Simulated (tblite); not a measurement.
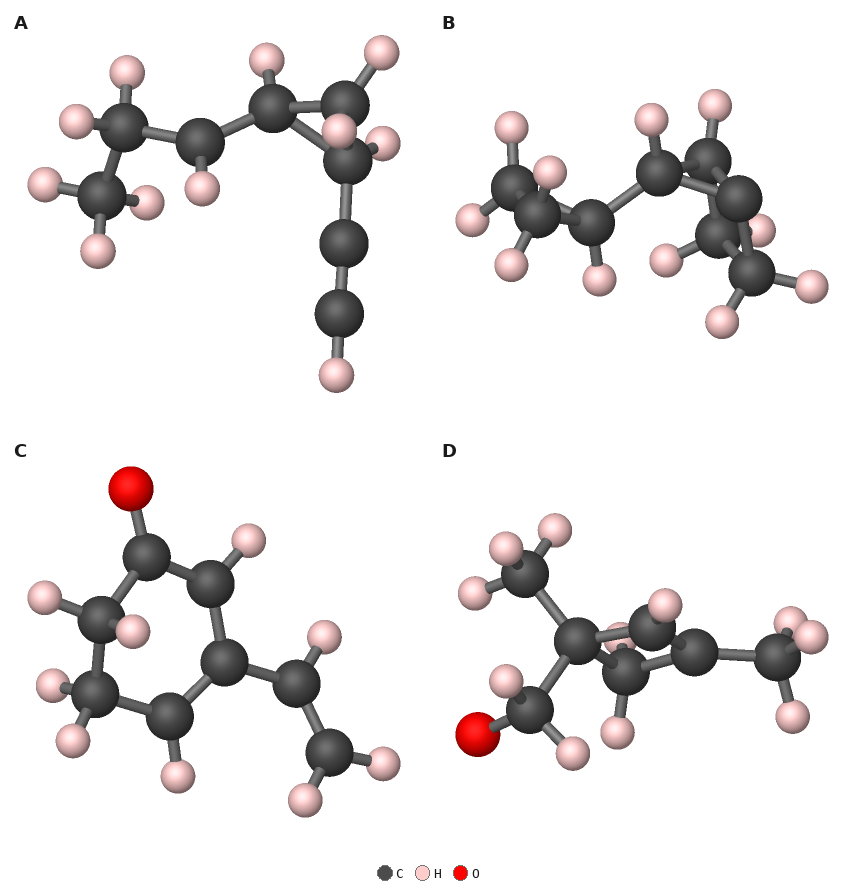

The picture comes from a calculation with tblite.

The species is neutral and a spin doublet.

Match each picture to its SMILES.
(1) C#C[C@@H]1C[C@@H]1[CH]CC
(2) C1C[C@@H]2[C]1[C@@H]2C1CC1
(3) C=CC1=CC(=O)CC[CH]1
(4) CC1=C[C@](C)(C[O])C1

A is (1), B is (2), C is (3), D is (4).

Cost: 4 timed runs behind this (inputs of 18 to 19 atoms) needed 0.35 to 0.68 s of wall time each, on one thread of various AMD EPYC and Intel Xeon processors. The hosts were shared with other jobs, which can slow a run.
